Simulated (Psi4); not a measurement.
Property calculation of C2F3Si

C2F3Si, multiplicity 2, computed with M06-2X/def2-SVP, UKS (Psi4 1.11).

The geometry comes from this level: PBE0-D4/def2-TZVP.

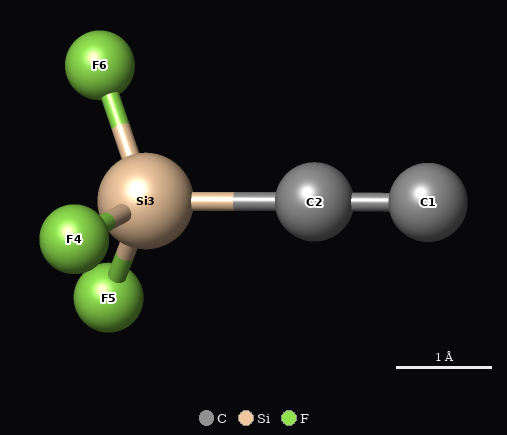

Figure 1. The structure as given in the input (ball-and-stick view, seen at a tilt; atoms are numbered from 1 in the order of the input).

## Input file (job.dat)
```
memory 1.6 GB

molecule {
  0 2
  C     -0.62398757    -4.46202133     1.32885541
  C     -0.31331659    -2.29563930     0.67368736
  Si     0.14853247     0.92294224    -0.29971056
  F     -1.91221387     1.71246981    -2.27693101
  F      2.81777062     1.25572301    -1.54201652
  F     -0.03741658     2.74558309     2.02880997
  units bohr
  symmetry c1
}

set {
  basis                def2-SVP
  reference            uks
  puream               true
  scf_type             pk
  dft_radial_points    99
  dft_spherical_points 590
  d_convergence        1e-05
  e_convergence        1e-05
  maxiter              100
}

e_tot, wfn = energy("m06-2x", return_wfn=True)
oeprop(wfn, "DIPOLE", "QUADRUPOLE", "MULLIKEN_CHARGES", "LOWDIN_CHARGES", title="M06-2X")
```

Run on 1 thread of Intel Xeon @ 2.50GHz (Skylake/Cascade Lake), 16 GiB of memory available, shared host.

Command:
```bash
psi4 -n 1 job.dat job.out
```

## Log
```
Psi4 1.11 release

   => Loading Basis Set <=

    Name: DEF2-SVP
    Role: ORBITAL
    Keyword: BASIS

         ---------------------------------------------------------
                                   SCF
                              UKS Reference
                        1 Threads,   1525 MiB Core
         ---------------------------------------------------------

  ==> Geometry <==

    Molecular point group: c1
    Full point group: C1

    Geometry (in Bohr), charge = 0, multiplicity = 2:

       Center              X                  Y                   Z               Mass
    ------------   -----------------  -----------------  -----------------  -----------------
         C           -0.710258330359    -4.950969972731     1.497377592189    12.000000000000
         C           -0.399587350359    -2.784587942731     0.842209542189    12.000000000000
         SI           0.062261709641     0.433993597269    -0.131188377811    27.976926534650
         F           -1.998484630359     1.223521167269    -2.108408827811    18.998403162730
         F            2.731499859641     0.766774367269    -1.373494337811    18.998403162730
         F           -0.123687340359     2.256634447269     2.197332152189    18.998403162730

  Running in c1 symmetry.

  Rotational constants: A =      0.13704  B =      0.07687  C =      0.07687 [cm^-1]
  Rotational constants: A =   4108.41852  B =   2304.62952  C =   2304.59029 [MHz]
  Nuclear repulsion =  286.699050401280147

  Charge       = 0
  Multiplicity = 2
  Electrons    = 53
  Nalpha       = 27
  Nbeta        = 26

  ==> Algorithm <==

  SCF Algorithm Type is PK.
  DIIS enabled.
  MOM disabled.
  Fractional occupation disabled.
  Guess Type is SAD.
  Energy threshold   = 1.00e-05
  Density threshold  = 1.00e-05
  Integral threshold = 1.00e-12

  ==> Primary Basis <==

  Basis Set: DEF2-SVP
    Blend: DEF2-SVP
    Number of shells: 38
    Number of basis functions: 88
    Number of Cartesian functions: 94
    Spherical Harmonics?: true
    Max angular momentum: 2

  ==> DFT Potential <==

   => LibXC <=

    Version 7.1.2

   => Composite Functional: M06-2X <=

    Deriv               =              1
    GGA                 =           TRUE
    Meta                =           TRUE

    Exchange Hybrid     =           TRUE
    MP2 Hybrid          =          FALSE

   => Exchange Functionals <=

    1.0000   XC_HYB_MGGA_X_M06_2X

   => Exact (HF) Exchange <=

    0.5400               HF

   => Correlation Functionals <=

    1.0000   XC_MGGA_C_M06_2X

   => LibXC Density Thresholds  <==

    XC_MGGA_C_M06_2X:  1.00E-12
    XC_HYB_MGGA_X_M06_2X:  1.00E-15

   => Molecular Quadrature <=

    Radial Scheme          =       TREUTLER
    Pruning Scheme         =           NONE
    Nuclear Scheme         =       TREUTLER

    Blocking Scheme        =         OCTREE
    BS radius alpha        =              1
    Pruning alpha          =              1
    Radial Points          =             99
    Spherical Points       =            590
    Total Points           =         334594
    Total Blocks           =           2438
    Max Points             =            256
    Max Functions          =             85
    Weights Tolerance      =       1.00E-15

  ==> Integral Setup <==

  Using in-core PK algorithm.
   Calculation information:
      Number of atoms:                   6
      Number of AO shells:              38
      Number of primitives:             78
      Number of atomic orbitals:        94
      Number of basis functions:        88

      Integral cutoff                 1.00e-12
      Number of threads:                 1

  Performing in-core PK
  Using 15338972 doubles for integral storage.
  We computed 232561 shell quartets total.
  Whereas there are 274911 unique shell quartets.

  ==> DiskJK: Disk-Based J/K Matrices <==

    J tasked:                  Yes
    K tasked:                  Yes
    wK tasked:                  No
    Memory [MiB]:              457
    Schwarz Cutoff:          1E-12

  Cached 33.3% of DFT collocation blocks in 0.500 [GiB].

  Minimum eigenvalue in the overlap matrix is 1.6157358833E-03.
  Reciprocal condition number of the overlap matrix is 3.9581875981E-04.
    Using symmetric orthogonalization.

  ==> Pre-Iterations <==

  SCF Guess: Superposition of Atomic Densities via on-the-fly atomic UHF (no occupation information).

   -------------------------
    Irrep   Nso     Nmo
   -------------------------
     A         88      88
   -------------------------
    Total      88      88
   -------------------------

  ==> Iterations <==

                        Total Energy        Delta E     RMS |[F,P]|

   @UKS iter SAD:  -663.84924657554768   -6.63849e+02   0.00000e+00
   @UKS iter   1:  -664.55552165475922   -7.06275e-01   7.17869e-03 ADIIS/DIIS
   @UKS iter   2:  -664.51476543903402    4.07562e-02   7.87734e-03 ADIIS/DIIS
   @UKS iter   3:  -664.70949757467929   -1.94732e-01   1.67498e-03 ADIIS/DIIS
   @UKS iter   4:  -664.72123776884462   -1.17402e-02   4.23078e-04 ADIIS/DIIS
   @UKS iter   5:  -664.72202607394274   -7.88305e-04   1.54339e-04 ADIIS/DIIS
   @UKS iter   6:  -664.72221263300457   -1.86559e-04   5.90623e-05 DIIS
   @UKS iter   7:  -664.72233138579713   -1.18753e-04   2.95121e-05 DIIS
   @UKS iter   8:  -664.72236112411429   -2.97383e-05   1.10147e-05 DIIS
   @UKS iter   9:  -664.72236565195271   -4.52784e-06   2.42959e-06 DIIS
  Energy and wave function converged.

  ==> Post-Iterations <==

   Electrons on quadrature grid:
      Nalpha   =   27.0000008893 ; deviation = 8.893e-07
      Nbeta    =   26.0000008855 ; deviation = 8.855e-07
      Ntotal   =   53.0000017748 ; deviation = 1.775e-06

   @Spin Contamination Metric:   3.067248700E-02
   @S^2 Expected:                7.500000000E-01
   @S^2 Observed:                7.806724870E-01
   @S   Expected:                5.000000000E-01
   @S   Observed:                5.000000000E-01

    Orbital Energies [Eh]
    ---------------------

    Alpha Occupied:

       1A    -67.162986     2A    -25.274805     3A    -25.274746
       4A    -25.274725     5A    -10.654322     6A    -10.587607
       7A     -5.687325     8A     -4.002314     9A     -4.002313
      10A     -4.000410    11A     -1.365552    12A     -1.334454
      13A     -1.334432    14A     -0.887633    15A     -0.710116
      16A     -0.630692    17A     -0.625792    18A     -0.625782
      19A     -0.572291    20A     -0.572285    21A     -0.547332
      22A     -0.547304    23A     -0.542618    24A     -0.529122
      25A     -0.480535    26A     -0.409367    27A     -0.409367

    Alpha Virtual:

      28A      0.000439    29A      0.000445    30A      0.096298
      31A      0.188815    32A      0.197366    33A      0.197378
      34A      0.227709    35A      0.382391    36A      0.400061
      37A      0.422217    38A      0.422230    39A      0.426400
      40A      0.511015    41A      0.511018    42A      0.581289
      43A      0.581297    44A      0.592125    45A      0.697227
      46A      0.697233    47A      0.807360    48A      0.868144
      49A      0.868176    50A      0.971184    51A      1.103521
      52A      1.236244    53A      1.236253    54A      1.277487
      55A      1.277518    56A      1.299870    57A      1.308155
      58A      1.414204    59A      1.414276    60A      1.502428
      61A      1.526094    62A      1.526099    63A      1.562775
      64A      1.562781    65A      1.746097    66A      1.746161
      67A      1.872648    68A      1.920350    69A      1.920359
      70A      2.181435    71A      2.492154    72A      2.492155
      73A      2.965065    74A      3.063139    75A      3.100847
      76A      3.100896    77A      3.108370    78A      3.108407
      79A      3.108861    80A      3.124366    81A      3.166877
      82A      3.166916    83A      3.286194    84A      3.395563
      85A      3.395594    86A      3.534179    87A      3.684850
      88A      3.684901

    Beta Occupied:

       1A    -67.162833     2A    -25.274843     3A    -25.274784
       4A    -25.274763     5A    -10.637518     6A    -10.586478
       7A     -5.687154     8A     -4.002276     9A     -4.002275
      10A     -4.000056    11A     -1.365620    12A     -1.334528
      13A     -1.334506    14A     -0.860719    15A     -0.706722
      16A     -0.626519    17A     -0.625910    18A     -0.625901
      19A     -0.572462    20A     -0.572456    21A     -0.547631
      22A     -0.547602    23A     -0.529313    24A     -0.527636
      25A     -0.389151    26A     -0.389150

    Beta Virtual:

      27A     -0.193514    28A      0.020931    29A      0.020938
      30A      0.097112    31A      0.190791    32A      0.199800
      33A      0.199810    34A      0.224229    35A      0.308906
      36A      0.386173    37A      0.404784    38A      0.424806
      39A      0.424818    40A      0.511136    41A      0.511139
      42A      0.584092    43A      0.584103    44A      0.588131
      45A      0.682243    46A      0.682250    47A      0.798581
      48A      0.867122    49A      0.867155    50A      0.946688
      51A      1.099324    52A      1.236033    53A      1.236042
      54A      1.276969    55A      1.277001    56A      1.299786
      57A      1.308119    58A      1.414194    59A      1.414267
      60A      1.502125    61A      1.541463    62A      1.541463
      63A      1.587504    64A      1.587511    65A      1.749495
      66A      1.749557    67A      1.872670    68A      1.931810
      69A      1.931812    70A      2.157640    71A      2.501713
      72A      2.501714    73A      2.957570    74A      3.063117
      75A      3.100775    76A      3.100824    77A      3.108291
      78A      3.108327    79A      3.108785    80A      3.123998
      81A      3.166610    82A      3.166649    83A      3.285990
      84A      3.395286    85A      3.395317    86A      3.533285
      87A      3.684732    88A      3.684783

    Final Occupation by Irrep:
              A
    DOCC [    26 ]
    SOCC [     1 ]
    NA   [    27 ]
    NB   [    26 ]

  @UKS Final Energy:  -664.72236565195271

   => Energetics <=

    Nuclear Repulsion Energy =            286.6990504012801466
    One-Electron Energy =               -1490.5491271221210354
    Two-Electron Energy =                 569.2901158683980611
    DFT Exchange-Correlation Energy =     -30.1624047995099431
    Empirical Dispersion Energy =           0.0000000000000000
    VV10 Nonlocal Energy =                  0.0000000000000000
    Total Energy =                       -664.7223656519527140

  UHF NO Occupations:
  HONO-2 :   25  A 1.9924073
  HONO-1 :   26  A 1.9924070
  HONO-0 :   27  A 1.0000000
  LUNO+0 :   28  A 0.0075930
  LUNO+1 :   29  A 0.0075927
  LUNO+2 :   30  A 0.0001668
  LUNO+3 :   31  A 0.0000395

Computation Completed

Properties will be evaluated at   0.000000,   0.000000,   0.000000 [a0]

Properties computed using the SCF density matrix

 Multipole Moments:

 ------------------------------------------------------------------------------------
     Multipole            Electronic (a.u.)      Nuclear  (a.u.)        Total (a.u.)
 ------------------------------------------------------------------------------------

 L = 1.  Multiply by 2.5417464519 to convert [e a0] to [Debye]
 Dipole X            :          0.2229828           -0.3034591           -0.0804763
 Dipole Y            :          1.5536827           -2.1150673           -0.5613846
 Dipole Z            :         -0.4698078            0.6397464            0.1699386
 Magnitude           :                                                    0.5920374

 ------------------------------------------------------------------------------------

	total time  =         31 seconds =       0.52 minutes

Properties will be evaluated at   0.000000,   0.000000,   0.000000 [a0]

Properties computed using the M06-2X density matrix

 Multipole Moments:

 ------------------------------------------------------------------------------------
     Multipole            Electronic (a.u.)      Nuclear  (a.u.)        Total (a.u.)
 ------------------------------------------------------------------------------------

 L = 1.  Multiply by 2.5417464519 to convert [e a0] to [Debye]
 Dipole X            :          0.2229828           -0.3034591           -0.0804763
 Dipole Y            :          1.5536827           -2.1150673           -0.5613846
 Dipole Z            :         -0.4698078            0.6397464            0.1699386
 Magnitude           :                                                    0.5920374

 L = 2.  Multiply by 1.3450342976 to convert [e a0^2] to [Debye ang]
 Quadrupole XX       :       -136.5636826          107.2720707          -29.2916119
 Quadrupole XY       :        -21.9144783           22.4844677            0.5699894
 Quadrupole XZ       :          6.6310801           -6.8034514           -0.1723713
 Quadrupole YY       :       -286.2306087          260.8292223          -25.4013864
 Quadrupole YZ       :         46.2165409          -47.4175659           -1.2010250
 Quadrupole ZZ       :       -147.4011751          118.3909725          -29.0102026
 Traceless XX        :         53.5014729          -54.8920178           -1.3905449
 Traceless YY        :        -96.1654533           98.6651338            2.4996805
 Traceless ZZ        :         42.6639804          -43.7731160           -1.1091356

 ------------------------------------------------------------------------------------
  Mulliken Charges: (a.u.)
   Center  Symbol    Alpha    Beta     Spin     Total
       1     C     3.59736  2.42734  1.17002 -0.02469
       2     C     3.00946  3.18824 -0.17879 -0.19770
       3    SI     6.42462  6.41454  0.01008  1.16085
       4     F     4.65620  4.65664 -0.00044 -0.31284
       5     F     4.65620  4.65664 -0.00044 -0.31284
       6     F     4.65617  4.65661 -0.00044 -0.31277

   Total alpha = 27.00000, Total beta = 26.00000, Total charge =  0.00000

  Lowdin Charges: (a.u.)
   Center  Symbol    Alpha    Beta     Spin     Total
       1     C     3.50512  2.38892  1.11620  0.10596
       2     C     3.07590  3.18908 -0.11318 -0.26498
       3    SI     6.68821  6.68876 -0.00055  0.62303
       4     F     4.57694  4.57777 -0.00083 -0.15471
       5     F     4.57692  4.57775 -0.00083 -0.15466
       6     F     4.57691  4.57773 -0.00083 -0.15464

  Total alpha = 27.00000, Total beta = 26.00000, Total charge =  0.00000

    Psi4 run time: 0:00:31.56
```

## Results in brief

```tsv
quantity	value
outcome	converged
total energy	−664.722366 hartree
basis functions	88
⟨S²⟩	0.781
dipole moment	1.50 D
wall time	33 s
peak memory	0.85 GiB
```
